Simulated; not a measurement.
# Na2Rh: what a guessed cell relaxes into, part 2 of 3

The task: take a trial cell of Na2Rh to zero force and stress.

DFT PBE, scalar-relativistic, plane waves, PAW. Earlier steps stand in the parts before.

### 3 A loose first relaxation

Input file input.yaml:

```yaml
crystal:
  lattice:
    - [1.65093062, 0.95316524, 5.37733478]
    - [-1.65093062, 0.95316524, 5.37733478]
    - [0.0, -1.90633048, 5.37733478]
  atoms:
    - { symbol: Na, position: [0.58913332, 0.58913332, 0.58913332] }
    - { symbol: Na, position: [0.41086668, 0.41086668, 0.41086668] }
    - { symbol: Rh, position: [0.0, 0.0, 0.0] }
basis:
  ecutwfc: 420
kpoints:
  mp_grid: { grid: [6, 6, 6] }
hamiltonian:
  xc: pbe
scf:
  occupations: { method: gaussian, width: 0.1 }
  lower_state_search: "off"
output:
  forces: true
  stress: true
  eigenvalues: true
relax:
  adjacent_minimum: "off"
  f_tol: 0.04
  max_steps: 70
  cell: { stress_tol: 0.4 }
```

On the command line:

```sh
> dft run input.yaml --threads 1 --pin off --max-ram 2048MiB --backend cpu --events-out ev --progress --plain --runs-dir out
```

Standard output:

```text
Warning: RAYON_NUM_THREADS=1 ignored (pool sized by the plan → 1); use --threads N
basis.fft_grid_basis auto: the FFT boxes are laid along the combinations [[1, 0, -1], [0, 1, -1], [0, 0, 1]] of the cell's own vectors, 3.302, 3.302 and 5.705 Å long. The dense box has 24×24×40 points. Along the cell's own vectors, as sized, it would have 40×40×40, 2.78 times as many. Of the 12 symmetry operations that the crystal satisfies within crystal.symmetry.tolerance (time reversal apart; of a slab, those that keep its plane) the dense box along the cell's own vectors carries 12, and the one as laid loses 8 of those. basis.fft_grid_basis: typed keeps the cell's own vectors: state it where this run's energies or levels are differenced outside the engine with another run's, or held beside a run that keeps those vectors.
Engine: dft, aarch64-unknown-linux-gnu
Pseudopotentials: kind: paw
Pseudopotential: Na, paw, valence charge 9, recommended cutoff 420 eV (normal), Na.paw
Pseudopotential: Rh, paw, valence charge 17, recommended cutoff 420 eV (normal), Rh.paw
Functional definition: PBE
  parameter kappa = 0.804
  parameter beta = 0.06672455060314922
  exchange = pbe_x(kappa = kappa, mu = beta*pi^2/3)
  correlation = pbe_c(beta = beta)
Crystal: 3 atoms, lattice volume = 50.771 Å³
Basis set: ecut = 420 eV, 1019 PW (Γ), FFT grids on a1−a3, a2−a3, a3, exchange–correlation on 48×48×80 points (8 copies of the dense FFT grid, shifted against one another)
Bands: 22, of which v1, the nominal top of the filled ones, is band 18 counted from 1 (17 counted from 0)
Symmetry: 12 space group operations
Space group: R-3m (ITA 166), of the structure as read, at distance tolerance 3.7e-5 Å
k-points: 32 of 216
Non-local potential: Na, projectors of the file, l = 0: 3, l = 1: 2, l = 2: 1
Non-local potential: Rh, projectors of the file, l = 0: 3, l = 1: 2, l = 2: 2, l = 3: 1
PAW form: soft (Blöchl's): semilocal exchange-correlation on the pseudo side does not see the compensation charge
PAW one-centre angular grid: Na, 110 points (default); XC on 64 Gauss nodes
PAW one-centre angular grid: Rh, 590 points (default); XC on 64 Gauss nodes
Initial density: superposition of atomic densities (neutral atoms: chi_scale 0, normalization atom), corrected by the library's trained network
Initial wavefunctions: pseudopotential atomic-orbital guess
Functional: x = pbe(κ = 0.804, μ = 0.2195149727645171), c = pbe(β = 0.06672455060314922)
SCF iter   1: F=—  HF=-9370.926825 eV  |F-HF|=—  |Δ(HF+E_count)|=         —  Δρ=1.24e-2  dr2=1.40e-1  ethr=1.77e-3  ⟨swp⟩=5.1  Hψ=2783  notcnv=0
preconditioner: auto → LDOS  [insulator: Δε(μ)=0.235 eV  Ē_g=18.080 eV  σ=0.100 eV  W_gap=0.82  n_scr=16 (ndim 8)  ℏωp=25.0 eV  f_vac=0.168  D(μ)=0.82/eV (n_scr^D=2)  ε∞_Penn≈2.9  β→1.0]
SCF iter   2: F=—  HF=-9370.985048 eV  |F-HF|=—  |Δ(HF+E_count)|=   5.82e-2  Δρ=2.07e-2  dr2=5.25e-1  ethr=4.01e-4  ⟨swp⟩=2.6  Hψ=1529  notcnv=0  defer=12  recentre
SCF iter   3: F=—  HF=-9370.900607 eV  |F-HF|=—  |Δ(HF+E_count)|=   8.44e-2  Δρ=5.45e-3  dr2=2.23e-2  ethr=4.01e-4  ⟨swp⟩=3.3  Hψ=1286  notcnv=0  defer=12
SCF iter   4: F=—  HF=-9370.896795 eV  |F-HF|=—  |Δ(HF+E_count)|=   3.81e-3  Δρ=5.30e-4  dr2=4.77e-5  ethr=6.38e-5  ⟨swp⟩=1.3  Hψ=908  notcnv=0  defer=12
SCF iter   5: F=—  HF=-9370.896818 eV  |F-HF|=—  |Δ(HF+E_count)|=   2.32e-5  Δρ=9.11e-5  dr2=2.28e-6  ethr=1.36e-7  ⟨swp⟩=2.5  Hψ=1127  notcnv=0  defer=12
SCF iter   6: F=—  HF=-9370.896820 eV  |F-HF|=—  |Δ(HF+E_count)|=   2.66e-6  Δρ=3.49e-5  dr2=3.81e-7  ethr=6.51e-9  ⟨swp⟩=2.0  Hψ=1254  notcnv=0  defer=12
SCF iter   7: F=-9370.896820 eV  HF=-9370.896820 eV  |F-HF|=3.42e-9  |Δ(HF+E_count)|=   5.65e-8  Δρ=5.72e-6  dr2=1.34e-8  ethr=2.86e-10  ⟨swp⟩=6.3  Hψ=2729  notcnv=0
SCF 1 converged in 7 iterations: F = -9370.896820 eV  dr2 = 1.34e-8
relax step   1: F+E_penalty+E_count = -9370.89682044 eV  Δ(F+E_penalty+E_count) = +0.000e0 eV  max|allowed force component| = 4.271e0 eV/Å  Δτ_max = 0.0000 Å  P = +35.041 GPa  Ω = 50.771 Å³  (7 SCF iters, dr2 threshold 1.00e-7 eV, accepted)
Crystal: 3 atoms, lattice volume = 56.033 Å³
Basis set: ecut = 420 eV, 1093 PW (Γ), FFT grids on a1−a3, a2−a3, a3, exchange–correlation on 48×48×80 points (8 copies of the dense FFT grid, shifted against one another)
Initial density: handed on by an earlier stage of this run
Initial wavefunctions: those handed on with the density
SCF iter   1: F=—  HF=-9372.734252 eV  |F-HF|=—  |Δ(HF+E_count)|=         —  Δρ=3.19e-2  dr2=1.39e0  ethr=3.10e-3  ⟨swp⟩=4.6  Hψ=2682  notcnv=0
preconditioner: auto → LDOS  [metal: Δε(μ)=0.023 eV  Ē_g=17.460 eV  σ=0.100 eV  W_gap=0.13  n_scr=16 (ndim 8)  ℏωp=23.8 eV  f_vac=0.142  D(μ)=3.53/eV (n_scr^D=36)  β→1.0]
SCF iter   2: F=—  HF=-9372.532081 eV  |F-HF|=—  |Δ(HF+E_count)|=   2.02e-1  Δρ=1.61e-2  dr2=1.49e-1  ethr=3.10e-3  ⟨swp⟩=2.1  Hψ=1087  notcnv=0  defer=10
SCF iter   3: F=—  HF=-9372.555029 eV  |F-HF|=—  |Δ(HF+E_count)|=   2.29e-2  Δρ=4.22e-3  dr2=6.15e-3  ethr=4.26e-4  ⟨swp⟩=2.0  Hψ=999  notcnv=0  defer=10
SCF iter   4: F=—  HF=-9372.553228 eV  |F-HF|=—  |Δ(HF+E_count)|=   1.80e-3  Δρ=1.32e-3  dr2=8.09e-4  ethr=1.76e-5  ⟨swp⟩=2.0  Hψ=1218  notcnv=0  defer=10
SCF iter   5: F=—  HF=-9372.553468 eV  |F-HF|=—  |Δ(HF+E_count)|=   2.40e-4  Δρ=3.93e-4  dr2=7.73e-5  ethr=2.31e-6  ⟨swp⟩=2.0  Hψ=874  notcnv=0  defer=10
SCF iter   6: F=—  HF=-9372.553501 eV  |F-HF|=—  |Δ(HF+E_count)|=   3.29e-5  Δρ=8.47e-5  dr2=4.45e-6  ethr=2.21e-7  ⟨swp⟩=2.1  Hψ=923  notcnv=0  defer=10
SCF iter   7: F=-9372.553500 eV  HF=-9372.553500 eV  |F-HF|=1.10e-7  |Δ(HF+E_count)|=   4.79e-7  Δρ=1.50e-5  dr2=1.24e-7  ethr=8.57e-10  ⟨swp⟩=4.6  Hψ=3165  notcnv=0
SCF 2 converged in 7 iterations: F = -9372.553500 eV  dr2 = 1.24e-7
relax step   2: F+E_penalty+E_count = -9372.55350034 eV  Δ(F+E_penalty+E_count) = -1.657e0 eV  max|allowed force component| = 2.199e0 eV/Å  Δτ_max = 0.1201 Å  P = +17.377 GPa  Ω = 56.033 Å³  energy of the carried Pulay correction = -1.144e-3 eV  (7 SCF iters, dr2 threshold 3.00e-7 eV, accepted)
Crystal: 3 atoms, lattice volume = 59.427 Å³
Basis set: ecut = 420 eV, 1159 PW (Γ), FFT grids on a1−a3, a2−a3, a3, exchange–correlation on 48×48×80 points (8 copies of the dense FFT grid, shifted against one another)
SCF iter   1: F=—  HF=-9373.484017 eV  |F-HF|=—  |Δ(HF+E_count)|=         —  Δρ=3.34e-2  dr2=1.61e0  ethr=3.10e-3  ⟨swp⟩=4.4  Hψ=2649  notcnv=0
preconditioner: auto → LDOS  [metal: Δε(μ)=0.033 eV  Ē_g=5.110 eV  σ=0.100 eV  W_gap=0.18  n_scr=16 (ndim 8)  ℏωp=16.0 eV  f_vac=0.067  D(μ)=3.63/eV (n_scr^D=36)  β→1.0]
SCF iter   2: F=—  HF=-9373.294853 eV  |F-HF|=—  |Δ(HF+E_count)|=   1.89e-1  Δρ=1.55e-2  dr2=2.98e-1  ethr=3.10e-3  ⟨swp⟩=2.1  Hψ=1087  notcnv=0  defer=10
SCF iter   3: F=—  HF=-9373.295761 eV  |F-HF|=—  |Δ(HF+E_count)|=   9.07e-4  Δρ=3.33e-3  dr2=5.39e-3  ethr=8.51e-4  ⟨swp⟩=2.1  Hψ=896  notcnv=0  defer=10
SCF iter   4: F=—  HF=-9373.295323 eV  |F-HF|=—  |Δ(HF+E_count)|=   4.38e-4  Δρ=9.99e-4  dr2=2.79e-4  ethr=1.54e-5  ⟨swp⟩=2.2  Hψ=1081  notcnv=0  defer=10
SCF iter   5: F=—  HF=-9373.295514 eV  |F-HF|=—  |Δ(HF+E_count)|=   1.91e-4  Δρ=3.15e-4  dr2=4.08e-5  ethr=7.98e-7  ⟨swp⟩=2.1  Hψ=907  notcnv=0  defer=10
SCF iter   6: F=—  HF=-9373.295511 eV  |F-HF|=—  |Δ(HF+E_count)|=   3.14e-6  Δρ=6.19e-5  dr2=1.84e-6  ethr=1.17e-7  ⟨swp⟩=1.0  Hψ=694  notcnv=0  defer=10
SCF iter   7: F=-9373.295511 eV  HF=-9373.295511 eV  |F-HF|=7.74e-8  |Δ(HF+E_count)|=   4.98e-7  Δρ=1.72e-5  dr2=1.25e-7  ethr=8.57e-10  ⟨swp⟩=6.1  Hψ=2926  notcnv=0
SCF 3 converged in 7 iterations: F = -9373.295511 eV  dr2 = 1.25e-7
relax step   3: F+E_penalty+E_count = -9373.29551127 eV  Δ(F+E_penalty+E_count) = -7.420e-1 eV  max|allowed force component| = 9.259e-1 eV/Å  Δτ_max = 0.1113 Å  P = +8.587 GPa  Ω = 59.427 Å³  energy of the carried Pulay correction = -1.823e-3 eV  (7 SCF iters, dr2 threshold 3.00e-7 eV, accepted)
[... from here on, the SCF cycles and remarks between the steps are left out ...]
relax step   4: F+E_penalty+E_count = -9373.60880413 eV  Δ(F+E_penalty+E_count) = -3.133e-1 eV  max|allowed force component| = 2.376e-1 eV/Å  Δτ_max = 0.0671 Å  P = +3.923 GPa  Ω = 61.760 Å³  energy of the carried Pulay correction = -2.267e-3 eV  (8 SCF iters, dr2 threshold 3.00e-7 eV, accepted)
relax step   5: F+E_penalty+E_count = -9373.80166904 eV  Δ(F+E_penalty+E_count) = -1.929e-1 eV  max|allowed force component| = 1.117e-3 eV/Å  Δτ_max = 0.0402 Å  P = +1.928 GPa  Ω = 61.211 Å³  energy of the carried Pulay correction = -2.164e-3 eV  (9 SCF iters, dr2 threshold 3.00e-7 eV, accepted)
relax step   6: F+E_penalty+E_count = -9373.93591699 eV  Δ(F+E_penalty+E_count) = -1.342e-1 eV  max|allowed force component| = 4.866e-2 eV/Å  Δτ_max = 0.0107 Å  P = -0.031 GPa  Ω = 60.865 Å³  energy of the carried Pulay correction = -2.099e-3 eV  (8 SCF iters, dr2 threshold 3.00e-7 eV, accepted)
relax step   7: F+E_penalty+E_count = -9374.03342337 eV  Δ(F+E_penalty+E_count) = -9.751e-2 eV  max|allowed force component| = 7.728e-2 eV/Å  Δτ_max = 0.0208 Å  P = -1.667 GPa  Ω = 58.540 Å³  energy of the carried Pulay correction = -1.650e-3 eV  (10 SCF iters, dr2 threshold 3.00e-7 eV, accepted)
relax step   8: F+E_penalty+E_count = -9374.04761202 eV  Δ(F+E_penalty+E_count) = -1.419e-2 eV  max|allowed force component| = 2.211e-1 eV/Å  Δτ_max = 0.0436 Å  P = -1.091 GPa  Ω = 53.991 Å³  energy of the carried Pulay correction = -7.132e-4 eV  (10 SCF iters, dr2 threshold 3.00e-7 eV, accepted)
relax step   9: F+E_penalty+E_count = -9374.06510255 eV  Δ(F+E_penalty+E_count) = -1.749e-2 eV  max|allowed force component| = 2.926e-2 eV/Å  Δτ_max = 0.0407 Å  P = -0.871 GPa  Ω = 55.882 Å³  energy of the carried Pulay correction = -1.112e-3 eV  (9 SCF iters, dr2 threshold 3.00e-7 eV, accepted)
relax step  10: F+E_penalty+E_count = -9374.06296601 eV  Δ(F+E_penalty+E_count) = +2.137e-3 eV  max|allowed force component| = 2.645e-2 eV/Å  Δτ_max = 0.0127 Å  P = +1.547 GPa  Ω = 54.114 Å³  energy of the carried Pulay correction = -7.398e-4 eV  (8 SCF iters, dr2 threshold 3.00e-7 eV, rejected (line search))
relax step  11: F+E_penalty+E_count = -9374.06775129 eV  Δ(F+E_penalty+E_count) = -2.649e-3 eV  max|allowed force component| = 7.521e-4 eV/Å  Δτ_max = 0.0091 Å  P = -0.007 GPa  Ω = 55.027 Å³  energy of the carried Pulay correction = -9.337e-4 eV  (9 SCF iters, accepted)
relax step  12: F+E_penalty+E_count = -9374.29601762 eV  Δ(F+E_penalty+E_count) = -2.283e-1 eV  max|allowed force component| = 2.140e-3 eV/Å  Δτ_max = 0.0000 Å  P = +4.878 GPa  Ω = 55.027 Å³  stress off target by 1.35e1 GPa  SCF on the basis re-selected at this cell (its energy is not comparable with the rows above)  (8 SCF iters)
relax step  13: F+E_penalty+E_count = -9374.37678775 eV  Δ(F+E_penalty+E_count) = -8.077e-2 eV  max|allowed force component| = 1.642e-2 eV/Å  Δτ_max = 0.0022 Å  P = +4.147 GPa  Ω = 55.482 Å³  energy of the carried Pulay correction = -3.089e-5 eV  (6 SCF iters, dr2 threshold 3.00e-7 eV, accepted)
relax step  14: F+E_penalty+E_count = -9374.47517935 eV  Δ(F+E_penalty+E_count) = -9.839e-2 eV  max|allowed force component| = 2.311e-2 eV/Å  Δτ_max = 0.0087 Å  P = +2.815 GPa  Ω = 56.697 Å³  energy of the carried Pulay correction = -2.395e-4 eV  (7 SCF iters, dr2 threshold 3.00e-7 eV, accepted)
relax step  15: F+E_penalty+E_count = -9374.57339187 eV  Δ(F+E_penalty+E_count) = -9.821e-2 eV  max|allowed force component| = 2.162e-2 eV/Å  Δτ_max = 0.0103 Å  P = +1.760 GPa  Ω = 57.630 Å³  energy of the carried Pulay correction = -3.878e-4 eV  (6 SCF iters, dr2 threshold 3.00e-7 eV, accepted)
relax step  16: F+E_penalty+E_count = -9374.62530153 eV  Δ(F+E_penalty+E_count) = -5.191e-2 eV  max|allowed force component| = 2.452e-2 eV/Å  Δτ_max = 0.0120 Å  P = +0.888 GPa  Ω = 58.549 Å³  energy of the carried Pulay correction = -5.823e-4 eV  (6 SCF iters, dr2 threshold 3.00e-7 eV, accepted)
relax step  17: F+E_penalty+E_count = -9374.63565445 eV  Δ(F+E_penalty+E_count) = -1.035e-2 eV  max|allowed force component| = 1.515e-2 eV/Å  Δτ_max = 0.0151 Å  P = +0.078 GPa  Ω = 59.673 Å³  energy of the carried Pulay correction = -9.663e-4 eV  (6 SCF iters, dr2 threshold 3.00e-7 eV, accepted)
relax step  18: F+E_penalty+E_count = -9374.64636659 eV  Δ(F+E_penalty+E_count) = -1.071e-2 eV  max|allowed force component| = 1.521e-2 eV/Å  Δτ_max = 0.0000 Å  P = +0.389 GPa  Ω = 59.673 Å³  stress off target by 8.18e-1 GPa  SCF on the basis re-selected at this cell (its energy is not comparable with the rows above)  (7 SCF iters)
relax step  19: F+E_penalty+E_count = -9374.64812995 eV  Δ(F+E_penalty+E_count) = -1.763e-3 eV  max|allowed force component| = 2.434e-3 eV/Å  Δτ_max = 0.0089 Å  P = +0.107 GPa  Ω = 60.287 Å³  energy of the carried Pulay correction = -9.473e-5 eV  (6 SCF iters, dr2 threshold 3.00e-7 eV, accepted)
iter 1 solved again at ethr=1.49e-8 eV; its pass at ethr=3.10e-3 eV (dr2=5.23e-6 eV) is discarded
SCF iter   1: F=—  HF=-9374.648094 eV  |F-HF|=—  |Δ(HF+E_count)|=         —  Δρ=1.52e-4  dr2=4.70e-7  ethr=1.49e-8  ⟨swp⟩=3.8  Hψ=4969  notcnv=0
preconditioner: auto → none  [insulator: Δε(μ)=0.117 eV  Ē_g=5.390 eV  σ=0.100 eV  W_gap=0.59  n_scr=6 (ndim 8)  ℏωp=15.9 eV  f_vac=0.000  D(μ)=2.70/eV (n_scr^D=30)  ε∞_Penn≈9.7]
SCF iter   2: F=—  HF=-9374.648194 eV  |F-HF|=—  |Δ(HF+E_count)|=   1.01e-4  Δρ=7.46e-5  dr2=8.24e-8  ethr=1.34e-9  ⟨swp⟩=2.1  Hψ=964  notcnv=0
SCF iter   3: F=—  HF=-9374.648220 eV  |F-HF|=—  |Δ(HF+E_count)|=   2.56e-5  Δρ=1.60e-5  dr2=5.79e-9  ethr=2.35e-10  ⟨swp⟩=2.1  Hψ=930  notcnv=0
iter 4 did not close the SCF: its close was put off for the readings that it lacked (scf_convergence_deferred on its scf_iter line)
SCF iter   4: F=-9374.648221 eV  HF=-9374.648221 eV  |F-HF|=3.75e-9  |Δ(HF+E_count)|=   1.19e-6  Δρ=1.15e-6  dr2=5.30e-10  ethr=1.65e-11  ⟨swp⟩=2.9  Hψ=1275  notcnv=0
iter 5 did not close the SCF: its close was put off for the readings that it lacked (scf_convergence_deferred on its scf_iter line)
SCF iter   5: F=-9374.648221 eV  HF=-9374.648221 eV  |F-HF|=1.46e-10  |Δ(HF+E_count)|=   3.87e-9  Δρ=3.18e-7  dr2=6.50e-11  ethr=1.51e-12  ⟨swp⟩=2.1  Hψ=930  notcnv=0
SCF iter   6: F=-9374.648221 eV  HF=-9374.648221 eV  |F-HF|=2.00e-11  |Δ(HF+E_count)|=  1.60e-10  Δρ=9.09e-8  dr2=1.93e-12  ethr=1.00e-12  ⟨swp⟩=2.0  Hψ=1628  notcnv=0
SCF 20 converged in 6 iterations: F = -9374.648221 eV  dr2 = 1.93e-12
relax step  20: F+E_penalty+E_count = -9374.64822116 eV  Δ(F+E_penalty+E_count) = -9.121e-5 eV  max|allowed force component| = 2.595e-3 eV/Å  Δτ_max = 0.0000 Å  P = +0.102 GPa  Ω = 60.287 Å³  stress off target by 2.41e-1 GPa  SCF on the basis re-selected at this cell (its energy is not comparable with the rows above)  (6 SCF iters)
basis re-selected at this cell: Δ(F+E_penalty+E_count) = -9.121e-5 eV, ΔP = -0.005 GPa vs the last step (what re-selecting the basis moved, of the pressure what is left beyond the Pulay correction that the steps carried, after the strain that the cell walked since its last selection, with what the two solves' SCF thresholds leave and, on support functions, any second-order correction that the steps lacked; it is no measure of the basis error at this ecutwfc). This SCF's stress stands 2.41e-1 GPa from its target on what of the cell is left free (relax.cell.stress_tol is 4.00e-1 GPa) and its largest allowed force component is 2.60e-3 eV/Å (relax.f_tol is 4.00e-2 eV/Å): within both
SCF converged after 6 iterations
Free energy (F): -9374.648221 eV
Harris-Foulkes:  -9374.648221 eV  (|F-HF|=2.00e-11)
Internal energy: -9374.634731 eV  (E = F + TS)
E sigma→0 (E₀):  -9374.641476 eV
Entropy (-TS):   -0.013490 eV (-4.497 meV/atom)
Fermi energy:    7.747487 eV
--- Per-component energies (eV) ---
  E_band       = -677.172170
  E_kinetic    = 814.175460
  E_local      = -5786.654709  (includes V_loc(G=0)·N_el)
  E_nonlocal   = 588.498871
  E_hartree    = 2217.946930
  E_xc         = -298.561990
  E_vxc        = -376.904225  (∫ρ·V_xc dr)
  E_paw        = -4114.192459  (= ΣΔE_a)
  E_vpaw       = -352.182165  (= ΣTr[D̂ρ^β])
  E_aug_tail   = 0.000796  (compensation charges beyond the density's cutoff)
  E_ewald      = -2795.847631
  E_smearing   = -0.013490  (= −TS)
  E_closure    = -0.000000  (closes the sum)
  Σ components = -9374.648221   (vs F -9374.648221, Δ=0.00e0)
--- Forces (eV/Å), atoms counted from 1 ---
  atom   1  Na     0.00000000    -0.00000000     0.00259550
  atom   2  Na     0.00000000     0.00000000    -0.00259550
  atom   3  Rh    -0.00000000     0.00000000    -0.00000000
  max |Σ_I F_I| component: 4.34e-19 eV/Å
--- Stress (GPa, compression-positive) ---
        0.032410       0.000000      -0.000000
        0.000000       0.032410       0.000000
       -0.000000       0.000000       0.241416
  P = ⅓ Tr σ = 0.1021 GPa (1.021 kbar)
--- Band table (eV; the first three rows and the last of 32) ---
  k-point 0: bands = ["-69.7890", "-44.7506", "-44.7493", "-37.7110", "-37.7110", "-37.3684", "-16.6385", "-16.6021", "-16.5766", "-16.5766", "-16.5750", "-16.5750", "2.8516", "4.6190", "6.0529", "6.2492", "6.2492", "6.4808", "7.8041", "7.8041", "12.2134", "14.1667"]
  k-point 1: bands = ["-69.7827", "-44.7427", "-44.7414", "-37.7695", "-37.7254", "-37.3607", "-16.6477", "-16.6449", "-16.6248", "-16.5918", "-16.5915", "-16.5901", "3.6105", "5.1466", "5.9693", "6.0314", "6.7336", "6.8406", "7.6871", "8.0320", "13.0127", "14.7156"]
  k-point 2: bands = ["-69.7703", "-44.7270", "-44.7256", "-37.8853", "-37.7542", "-37.3454", "-16.7870", "-16.7819", "-16.6222", "-16.6200", "-16.5976", "-16.5703", "4.5730", "5.5386", "5.9924", "7.0560", "7.4608", "7.8579", "8.1035", "9.6873", "14.3015", "14.5960"]
  k-point 31: bands = ["-69.7890", "-44.7508", "-44.7491", "-37.7110", "-37.7110", "-37.3684", "-16.6346", "-16.6060", "-16.5767", "-16.5767", "-16.5749", "-16.5749", "3.0077", "4.3762", "5.2588", "6.2492", "6.2492", "7.8042", "7.8042", "8.3668", "9.9818", "16.5801"]
--- Relaxed structure (17 steps of the walk, 16 accepted, 3 SCFs on fresh bases) ---
  F+E_penalty+E_count = -9374.64822116 eV   max|allowed force component| = 2.595e-3 eV/Å   (the final SCF, on the basis selected at the relaxed cell)
  cell:  # Å, volume = 60.2868 Å³
    - [1.4617628632270618, 0.8439491825755422, 8.144747074675177]
    - [-1.4617628632270618, 0.8439491825755422, 8.144747074675177]
    - [1.890719005516128e-32, -1.6878983651510846, 8.144747074675177]
  atoms:
    - { symbol: Na, position: [0.568978838747635, 0.568978838747635, 0.568978838747635] }
    - { symbol: Na, position: [0.43102116125236484, 0.43102116125236484, 0.4310211612523649] }
    - { symbol: Rh, position: [-5.7350954931264135e-19, -5.735095493126408e-19, -5.735095493126415e-19] }
```

It took 34 s on 1 thread of Arm Neoverse V2, shared host; peak memory 0.34 GiB.

The steps of the relaxation:

| step | energy from step 1 (eV/cell) | largest force component (eV/Å) | pressure (GPa) | volume (Å³) |
| --- | --- | --- | --- | --- |
| 1 | 0.0000 | 4.2705 | 35.04 | 50.77 |
| 2 | -1.6567 | 2.1987 | 17.38 | 56.03 |
| 3 | -2.3987 | 0.9259 | 8.59 | 59.43 |
| 4 | -2.7120 | 0.2376 | 3.92 | 61.76 |
| 5 | -2.9048 | 0.0011 | 1.93 | 61.21 |
| 6 | -3.0391 | 0.0487 | -0.03 | 60.87 |
| 7 | -3.1366 | 0.0773 | -1.67 | 58.54 |
| 8 | -3.1508 | 0.2211 | -1.09 | 53.99 |
| 9 | -3.1683 | 0.0293 | -0.87 | 55.88 |
| 10 | -3.1661 | 0.0265 | 1.55 | 54.11 |
| 11 | -3.1709 | 0.0008 | -0.01 | 55.03 |
| 12 | -3.3992 | 0.0021 | 4.88 | 55.03 |
| 13 | -3.4800 | 0.0164 | 4.15 | 55.48 |
| 14 | -3.5784 | 0.0231 | 2.81 | 56.70 |
| 15 | -3.6766 | 0.0216 | 1.76 | 57.63 |
| 16 | -3.7285 | 0.0245 | 0.89 | 58.55 |
| 17 | -3.7388 | 0.0152 | 0.08 | 59.67 |
| 18 | -3.7495 | 0.0152 | 0.39 | 59.67 |
| 19 | -3.7513 | 0.0024 | 0.11 | 60.29 |
| 20 | -3.7514 | 0.0026 | 0.10 | 60.29 |

Step 1 is the start. Steps 12, 18, 20 each repeat the geometry before them on a plane-wave basis chosen anew, so the energy can jump there without any move. Step 10 was tried and not accepted.

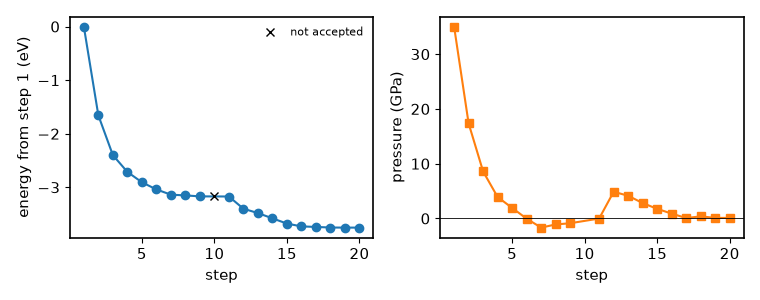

Energy and pressure along the relaxation.

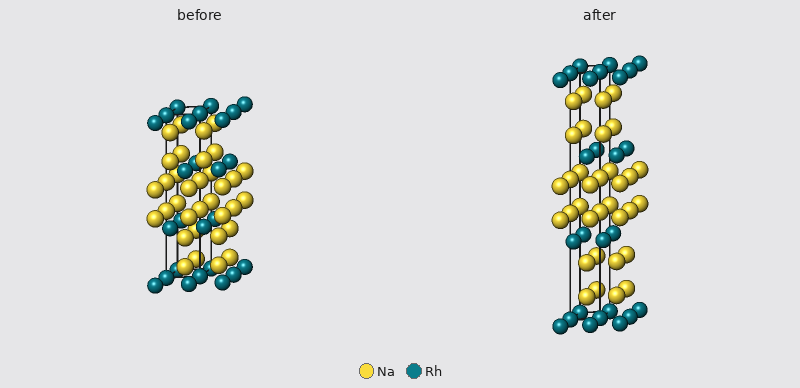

Before and after, at one scale.

Lengths and angles in the start's conventional setting:

|  | before | after | change |
| --- | --- | --- | --- |
| a (Å) | 3.302 | 2.924 | -11.5 % |
| b (Å) | 3.302 | 2.924 | -11.5 % |
| c (Å) | 16.132 | 24.434 | +51.5 % |
| volume (Å³/atom) | 16.92 | 20.10 | +18.7 % |
| shortest distance (Å) | 2.280 | 2.923 | +28.2 % |
| space group (0.01 Å) | R-3m | R-3m | same |

Forces and stress were held to the start's 12 operations: a distortion of lower symmetry was not tested.

(Part 2 of 3 ends here.)
